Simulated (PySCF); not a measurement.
**Run report: C$_{3}$H$_{5}$FSe, excited-state calculation**

- system: C$_{3}$H$_{5}$FSe
- method: TDDFT HSE06/def2-SVPD, vertical, gas phase, core orbitals frozen in the response (PySCF 2.14.0)

The geometry comes from this level: GFN2-xTB. It belongs to a series of runs on one base structure; here: HSE06/def2-SVPD; 6 states.

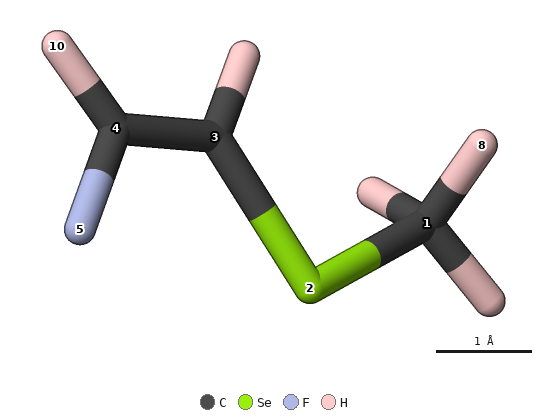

**Figure 1.** The input geometry (stick view, seen at a tilt; atoms are numbered from 1 in the order of the input).

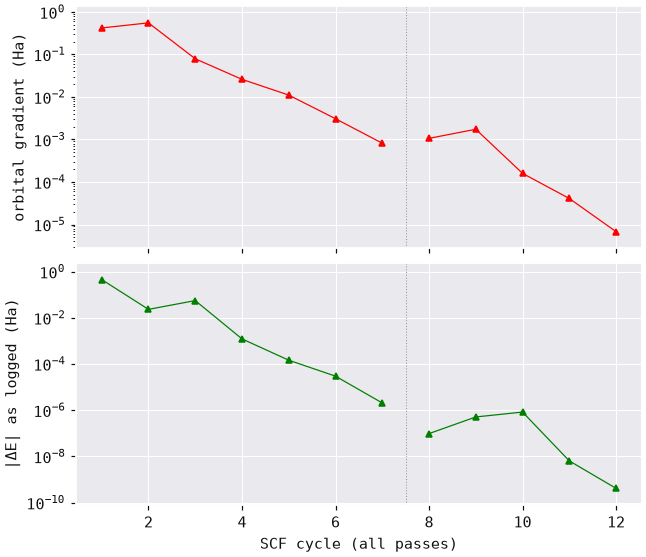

**Figure 2.** Convergence of the self-consistent field: orbital gradient and size of the energy change against the SCF cycle. The dotted line marks the change from a coarse to the final integration grid. The first 7 cycles use a coarse grid, the final grid takes over at cycle 8, and the field converges after 12 cycles in all.

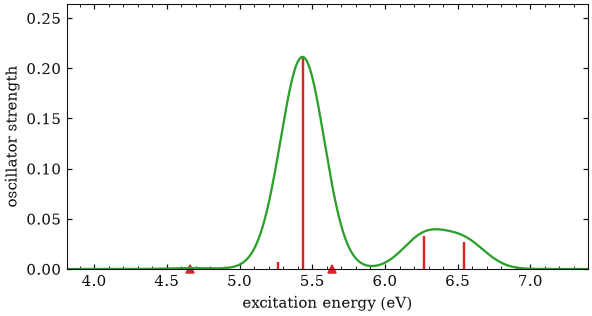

**Figure 3.** Computed excitations as sticks (degenerate states added up, dark ones marked on the axis), with a Gaussian envelope of 0.35 eV full width at half maximum, scaled to the tallest. Of the 6 states the lowest lies at 4.66 eV (f = 0.001); the strongest line is at 5.44 eV, or 228 nm (f = 0.211).

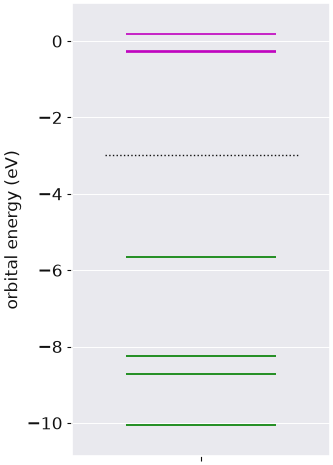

**Figure 4.** Orbital energies near the frontier; the dotted line parts filled from empty levels, and levels within 0.02 eV of each other stand side by side. Highest filled −5.65 eV, lowest empty −0.29 eV, 5.36 eV apart.

The input and output of the run follow.

Input:
```
{"job": {"kind": "uv", "xc": "HSE06", "basis": "def2-SVPD", "nstates": 6, "ntriplets": 2, "tda": false}, "charge": 0, "multiplicity": 1}
C     -1.977432    -0.000950    -0.088222
Se    -0.403486     1.073492    -0.522459
C      0.880976    -0.153436     0.128213
C      2.183144     0.072004     0.048144
F      2.647959     1.204915    -0.508142
H     -1.918191    -0.954756    -0.606196
H     -2.848279     0.550706    -0.430455
H     -2.033860    -0.150215     0.986952
H      0.505459    -1.059364     0.575524
H      2.972591    -0.577741     0.394113
```

The first line tells a small driver script what to run in PySCF; the rest is the geometry in Å.

Command:
```bash
OMP_NUM_THREADS=1 python <driver script> task.json out
```

Log:
```
coarse grid: 40536 points
cycle   1  E = -2617.6941096039  dE = -4.498e-01  |g| = 4.196e-01  |ddm| = 4.484e+00
cycle   2  E = -2617.6710441861  dE =  2.307e-02  |g| = 5.527e-01  |ddm| = 8.711e-01
cycle   3  E = -2617.7264114646  dE = -5.537e-02  |g| = 7.910e-02  |ddm| = 4.942e-01
cycle   4  E = -2617.7276273371  dE = -1.216e-03  |g| = 2.598e-02  |ddm| = 1.347e-01
cycle   5  E = -2617.7277728031  dE = -1.455e-04  |g| = 1.107e-02  |ddm| = 5.040e-02
cycle   6  E = -2617.7278024017  dE = -2.960e-05  |g| = 3.080e-03  |ddm| = 1.516e-02
cycle   7  E = -2617.7278044499  dE = -2.048e-06  |g| = 8.173e-04  |ddm| = 3.808e-03
final grid: 85168 points
cycle   8  E = -2617.7276923377  dE =  9.660e-08  |g| = 1.063e-03  |ddm| = 6.468e-03
cycle   9  E = -2617.7276918298  dE =  5.079e-07  |g| = 1.741e-03  |ddm| = 3.616e-03
cycle  10  E = -2617.7276926562  dE = -8.264e-07  |g| = 1.599e-04  |ddm| = 2.056e-03
cycle  11  E = -2617.7276926626  dE = -6.375e-09  |g| = 4.099e-05  |ddm| = 2.304e-04
cycle  12  E = -2617.7276926630  dE = -4.120e-10  |g| = 6.810e-06  |ddm| = 6.801e-05
converged SCF energy = -2617.7276926630

Static polarisability (au): isotropic 67.980, principal 49.734 61.544 92.660

Singlet excitations
state   eV       nm        f      main configurations
  1   4.6622    265.9   0.00090   H->L 0.76, H->L+1 0.19
  2   5.2610    235.7   0.00696   H->L+2 0.99
  3   5.4356    228.1   0.21130   H->L+1 0.75, H->L 0.19
  4   5.6386    219.9   0.00004   H->L+3 0.96
  5   6.2718    197.7   0.03309   H->L+4 0.96
  6   6.5458    189.4   0.02733   H->L+5 0.98

Triplet excitations (Tamm-Dancoff, eV): 3.7593 4.2539
```

Summary:

- outcome: converged
- total energy: −2617.727693 hartree
- HOMO: −5.65 eV
- LUMO: −0.29 eV
- dipole moment: 2.77 D
- mean polarisability: 67.98 a.u.
- lowest singlet excitation: 4.66 eV
- hardware: 1 CPU thread, shared host
- wall time: 16 s
- peak memory: 0.77 GiB

Notes:

Settings chosen away from the usual ones: HSE06/def2-SVPD; 6 states. Spin–orbit coupling is left out, which matters for the heavy atoms.

Hardware: one thread of AMD EPYC 9R45. The machine was shared with other jobs.
